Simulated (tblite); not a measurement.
# Run report: C4H13GeN, geometry relaxation

System: C4H13GeN (GeH3(NEt2)), SMILES [H][Ge]([H])([H])[N](CC)CC.
Method: GFN2-xTB geometry optimisation, gas phase (tblite 0.8.0).

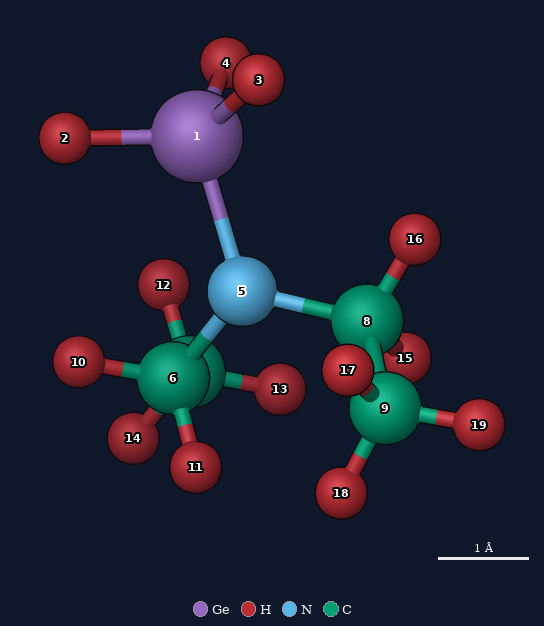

*The starting structure (ball-and-stick view, seen at a tilt; atoms are numbered from 1 in the order of the input). Sticks mark near contacts.*

## Summary

| quantity | value |
| --- | --- |
| outcome | converged |
| total energy | −545.2934 eV |
| hardware | 1 CPU thread, shared host |
| peak memory | 0.17 GiB |

## Input file
```
{"job": {"xc": "GFN2-xTB", "basis": "xTB", "kind": "relax"}, "charge": 0, "multiplicity": 1}
Ge     0.883300     1.867100     0.651400
H      0.479200     2.132700     2.062000
H      2.368500     1.835300     0.473300
H      0.331000     3.002400    -0.212700
N      0.294100     0.192700     0.286900
C     -1.015400    -0.225500     0.741200
C     -2.172800     0.366500    -0.058700
C      0.798300    -0.498800    -0.887400
C      1.393900    -1.866400    -0.533300
H     -1.109400     0.092800     1.792200
H     -1.069100    -1.318700     0.719400
H     -2.140200     1.448300    -0.006700
H     -2.124900     0.061200    -1.088000
H     -3.117900     0.024700     0.352700
H     -0.000100    -0.626100    -1.639900
H      1.573400     0.111600    -1.332900
H      2.181000    -1.729900     0.203500
H      0.633800    -2.529500    -0.113900
H      1.803400    -2.331100    -1.416400
```

The first line tells a small driver script what to run in tblite; the rest is the geometry in Å.

Command:
```bash
OMP_NUM_THREADS=1 python <driver script> task.json out
```

## Output
```
step      E/eV     max force
  0    -545.28102    0.553
  1    -545.29119    0.129
  2    -545.29217    0.074
  3    -545.29266    0.044
  4    -545.29283    0.040
  5    -545.29303    0.038
  6    -545.29314    0.022
  7    -545.29321    0.021
  8    -545.29325    0.017
  9    -545.29328    0.011
 10    -545.29329    0.008
 11    -545.29330    0.006
 12    -545.29331    0.005
 13    -545.29331    0.005
 14    -545.29332    0.006
 15    -545.29332    0.007
 16    -545.29332    0.007
 17    -545.29333    0.005
 18    -545.29333    0.004
 19    -545.29334    0.004
 20    -545.29334    0.005
 21    -545.29334    0.005
 22    -545.29335    0.006
 23    -545.29335    0.006
 24    -545.29336    0.005
 25    -545.29336    0.005
 26    -545.29337    0.006
 27    -545.29337    0.006
 28    -545.29338    0.004
 29    -545.29338    0.004
 30    -545.29338    0.004
 31    -545.29338    0.003
 32    -545.29338    0.004
 33    -545.29339    0.006
 34    -545.29339    0.005
 35    -545.29339    0.004
 36    -545.29339    0.005
 37    -545.29340    0.004
 38    -545.29340    0.006
 39    -545.29340    0.004
 40    -545.29341    0.005
 41    -545.29341    0.005
 42    -545.29341    0.005
 43    -545.29342    0.005
 44    -545.29342    0.006
 45    -545.29343    0.005
 46    -545.29343    0.004
 47    -545.29343    0.004
 48    -545.29343    0.004
 49    -545.29344    0.004
 50    -545.29344    0.003
```

## Trajectory as extended XYZ (Å, eV, eV/Å), 6 of the 12 frames kept, from step=0 to step=50
```
19
Properties=species:S:1:pos:R:3:forces:R:3 step=0 energy=-545.28102
Ge    0.8833    1.8671    0.6514   -0.1130   0.1250  -0.1120
H     0.4792    2.1327    2.0620    0.0010   0.0160   0.0790
H     2.3685    1.8353    0.4733   -0.0180  -0.0010  -0.0060
H     0.3310    3.0024   -0.2127    0.0860  -0.1330   0.0840
N     0.2941    0.1927    0.2869    0.0820  -0.0090  -0.0820
C    -1.0154   -0.2255    0.7412    0.0980   0.0430   0.2400
C    -2.1728    0.3665   -0.0587   -0.0660  -0.1020   0.3730
C     0.7983   -0.4988   -0.8874   -0.4440  -0.3230   0.0640
C     1.3939   -1.8664   -0.5333   -0.2830   0.1720   0.2270
H    -1.1094    0.0928    1.7922   -0.0100  -0.0540  -0.1860
H    -1.0691   -1.3187    0.7194   -0.0110   0.0350  -0.0140
H    -2.1402    1.4483   -0.0067    0.0250   0.1900  -0.0080
H    -2.1249    0.0612   -1.0880    0.0510  -0.0890  -0.4230
H    -3.1179    0.0247    0.3527   -0.0700  -0.0050   0.0390
H    -0.0001   -0.6261   -1.6399    0.1710  -0.0050   0.1170
H     1.5734    0.1116   -1.3329    0.2510   0.1780  -0.1400
H     2.1810   -1.7299    0.2035    0.0090  -0.0460   0.0100
H     0.6338   -2.5295   -0.1139    0.1220   0.1160  -0.0520
H     1.8034   -2.3311   -1.4164    0.1190  -0.1080  -0.2120
19
Properties=species:S:1:pos:R:3:forces:R:3 step=9 energy=-545.29328
Ge    0.8758    1.8706    0.6524   -0.0050   0.0070  -0.0070
H     0.4813    2.1355    2.0695    0.0000   0.0020   0.0090
H     2.3598    1.8367    0.4722    0.0070   0.0000   0.0010
H     0.3381    2.9943   -0.2106   -0.0020  -0.0030   0.0040
N     0.2942    0.1949    0.2830    0.0060   0.0030  -0.0030
C    -1.0121   -0.2242    0.7454    0.0060  -0.0020  -0.0030
C    -2.1746    0.3636   -0.0536   -0.0010   0.0030  -0.0040
C     0.7929   -0.5024   -0.8879    0.0020   0.0000  -0.0010
C     1.3895   -1.8629   -0.5317    0.0020   0.0000   0.0020
H    -1.1085    0.0925    1.7893    0.0020   0.0040   0.0030
H    -1.0670   -1.3162    0.7204   -0.0020  -0.0090   0.0020
H    -2.1387    1.4515   -0.0071    0.0010   0.0060   0.0030
H    -2.1205    0.0611   -1.0970   -0.0010  -0.0030   0.0000
H    -3.1227    0.0250    0.3567   -0.0040  -0.0020  -0.0020
H     0.0043   -0.6327   -1.6392    0.0010  -0.0040  -0.0040
H     1.5785    0.1117   -1.3394   -0.0080  -0.0010   0.0000
H     2.1789   -1.7343    0.2047    0.0010  -0.0020   0.0010
H     0.6351   -2.5246   -0.1140   -0.0040   0.0000  -0.0060
H     1.8059   -2.3307   -1.4207   -0.0020   0.0000   0.0060
19
Properties=species:S:1:pos:R:3:forces:R:3 step=18 energy=-545.29333
Ge    0.8758    1.8712    0.6527   -0.0020   0.0020  -0.0020
H     0.4822    2.1357    2.0709    0.0000  -0.0020   0.0000
H     2.3605    1.8380    0.4734   -0.0010   0.0020  -0.0010
H     0.3360    2.9946   -0.2092    0.0010  -0.0010   0.0030
N     0.2943    0.1956    0.2815    0.0030   0.0000  -0.0020
C    -1.0114   -0.2241    0.7451    0.0010   0.0000  -0.0010
C    -2.1745    0.3635   -0.0537   -0.0020   0.0030  -0.0010
C     0.7930   -0.5026   -0.8888    0.0010  -0.0020  -0.0020
C     1.3894   -1.8630   -0.5314    0.0010  -0.0010   0.0000
H    -1.1067    0.0938    1.7887   -0.0020   0.0020   0.0030
H    -1.0667   -1.3162    0.7213    0.0020  -0.0040   0.0000
H    -2.1381    1.4515   -0.0064   -0.0020   0.0020  -0.0020
H    -2.1206    0.0609   -1.0971    0.0010   0.0000   0.0010
H    -3.1229    0.0248    0.3560    0.0010  -0.0010   0.0010
H     0.0047   -0.6354   -1.6401   -0.0030   0.0020   0.0000
H     1.5772    0.1120   -1.3415    0.0000  -0.0030   0.0000
H     2.1777   -1.7354    0.2064   -0.0020   0.0010   0.0020
H     0.6335   -2.5244   -0.1159    0.0000   0.0000  -0.0010
H     1.8069   -2.3312   -1.4195    0.0010   0.0020   0.0010
19
Properties=species:S:1:pos:R:3:forces:R:3 step=31 energy=-545.29338
Ge    0.8760    1.8718    0.6527    0.0000  -0.0020  -0.0010
H     0.4835    2.1306    2.0723    0.0020   0.0000  -0.0010
H     2.3604    1.8423    0.4715    0.0000  -0.0010  -0.0020
H     0.3329    2.9968   -0.2046    0.0000   0.0010   0.0010
N     0.2955    0.1965    0.2792   -0.0020   0.0000   0.0010
C    -1.0099   -0.2227    0.7446    0.0000  -0.0010   0.0000
C    -2.1738    0.3637   -0.0540    0.0010   0.0000   0.0020
C     0.7925   -0.5038   -0.8906   -0.0020   0.0020   0.0020
C     1.3881   -1.8639   -0.5308    0.0000   0.0020   0.0000
H    -1.1046    0.0967    1.7881    0.0000  -0.0010  -0.0030
H    -1.0649   -1.3150    0.7223    0.0010   0.0010   0.0010
H    -2.1392    1.4517   -0.0069    0.0000   0.0000  -0.0010
H    -2.1197    0.0610   -1.0974    0.0000   0.0000   0.0010
H    -3.1213    0.0234    0.3564   -0.0010   0.0000  -0.0010
H     0.0031   -0.6365   -1.6407    0.0010   0.0000  -0.0010
H     1.5771    0.1091   -1.3449    0.0000   0.0000   0.0020
H     2.1718   -1.7349    0.2116    0.0000  -0.0020   0.0020
H     0.6309   -2.5267   -0.1200    0.0000   0.0010  -0.0010
H     1.8116   -2.3310   -1.4166    0.0010   0.0000   0.0000
19
Properties=species:S:1:pos:R:3:forces:R:3 step=40 energy=-545.29341
Ge    0.8761    1.8721    0.6517    0.0000   0.0000   0.0010
H     0.4873    2.1271    2.0729    0.0030   0.0030   0.0010
H     2.3598    1.8431    0.4650   -0.0010  -0.0010   0.0000
H     0.3307    2.9998   -0.2006   -0.0020  -0.0010   0.0000
N     0.2949    0.1972    0.2782   -0.0010   0.0020   0.0010
C    -1.0099   -0.2223    0.7446    0.0010  -0.0010   0.0010
C    -2.1742    0.3633   -0.0540    0.0020   0.0000   0.0020
C     0.7929   -0.5038   -0.8906   -0.0010   0.0030   0.0010
C     1.3875   -1.8641   -0.5298    0.0000   0.0000  -0.0020
H    -1.1040    0.0979    1.7879   -0.0010  -0.0010  -0.0020
H    -1.0639   -1.3146    0.7232   -0.0030   0.0010   0.0000
H    -2.1399    1.4513   -0.0072    0.0000   0.0010  -0.0010
H    -2.1195    0.0603   -1.0972   -0.0020   0.0000   0.0010
H    -3.1219    0.0231    0.3563    0.0010  -0.0020  -0.0010
H     0.0046   -0.6367   -1.6419    0.0000   0.0010   0.0000
H     1.5780    0.1091   -1.3437    0.0030  -0.0010   0.0000
H     2.1679   -1.7368    0.2163   -0.0010   0.0020   0.0020
H     0.6284   -2.5278   -0.1241    0.0000  -0.0010   0.0000
H     1.8153   -2.3290   -1.4146    0.0010  -0.0040  -0.0030
19
Properties=species:S:1:pos:R:3:forces:R:3 step=50 energy=-545.29344
Ge    0.8762    1.8726    0.6514    0.0000   0.0010  -0.0010
H     0.4965    2.1266    2.0754    0.0010  -0.0010   0.0000
H     2.3587    1.8434    0.4561    0.0010   0.0020   0.0000
H     0.3251    3.0020   -0.1954    0.0000  -0.0030   0.0000
N     0.2947    0.1978    0.2776   -0.0010   0.0020   0.0010
C    -1.0099   -0.2219    0.7442    0.0010  -0.0010   0.0000
C    -2.1748    0.3626   -0.0544    0.0020  -0.0010   0.0010
C     0.7939   -0.5034   -0.8906   -0.0010   0.0020   0.0020
C     1.3863   -1.8645   -0.5291   -0.0010   0.0000  -0.0010
H    -1.1042    0.0991    1.7872    0.0000   0.0000  -0.0010
H    -1.0640   -1.3142    0.7237    0.0000  -0.0010  -0.0010
H    -2.1410    1.4507   -0.0084   -0.0020  -0.0010  -0.0010
H    -2.1206    0.0588   -1.0975   -0.0010   0.0000   0.0010
H    -3.1219    0.0216    0.3567    0.0010   0.0020  -0.0020
H     0.0070   -0.6347   -1.6437    0.0010   0.0000   0.0000
H     1.5812    0.1084   -1.3416   -0.0010  -0.0010   0.0000
H     2.1616   -1.7380    0.2226   -0.0010  -0.0010   0.0000
H     0.6251   -2.5298   -0.1299   -0.0010   0.0000   0.0010
H     1.8203   -2.3278   -1.4118    0.0000   0.0000  -0.0020
```

The GFN2-xTB geometry optimisation behind this (19 atoms in its input) took 0.3 s of wall time on one thread of Arm Neoverse V1. The machine was shared, so the time is rough.
